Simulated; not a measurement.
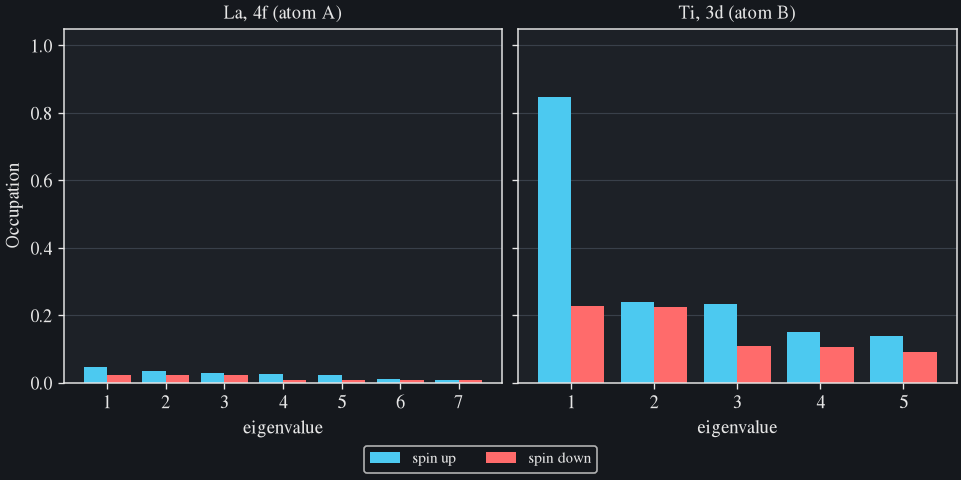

Eigenvalues of the local occupation matrix of the f shell, one panel for each unlike atom (Löwdin-orthogonalised atomic projectors).

System: LaTiO₃, space group Pm-3m, 5 atoms in the cell, perovskite type.

```
La Ti O
1.0
     4.00110    0.00000    0.00000
     0.00000    4.00110    0.00000
     0.00000    0.00000    4.00110
La Ti O
1 1 3
Direct
  0.00000 0.00000 0.00000
  0.50000 0.50000 0.50000
  0.00000 0.50000 0.50000
  0.50000 0.50000 0.00000
  0.50000 0.00000 0.50000
```

DFT PBE + D3(BJ)+U, scalar-relativistic, plane waves, PAW, Ueff = 3 eV on Ti d, spin-polarised, 6×6×6 k mesh.

What configuration do these occupations show?

Answer. Counting eigenvalues over 0.6 as filled, La (atom A) has 0 filled f states (f⁰), 0 up and 0 down; the eigenvalues sum to 0.3; Ti (atom B) has 1 filled d state (d¹), 1 up and 0 down; the eigenvalues sum to 2.4. The small eigenvalues come from mixing with neighbours' orbitals.

The occupations of the open shells lower the symmetry of the state. Open shells can settle in several states, and this one need not be the lowest.

Timing: the run behind this (5 atoms in its input) took 11 s of wall time on 8 threads of Arm Neoverse V1, with a peak memory of 0.66 GiB. Command: `dft run input.yaml --threads 8 --pin off --max-ram 12288MiB --backend cpu --events-out ev --progress --plain --runs-dir out`. The host was shared with other jobs. The program was a development build.
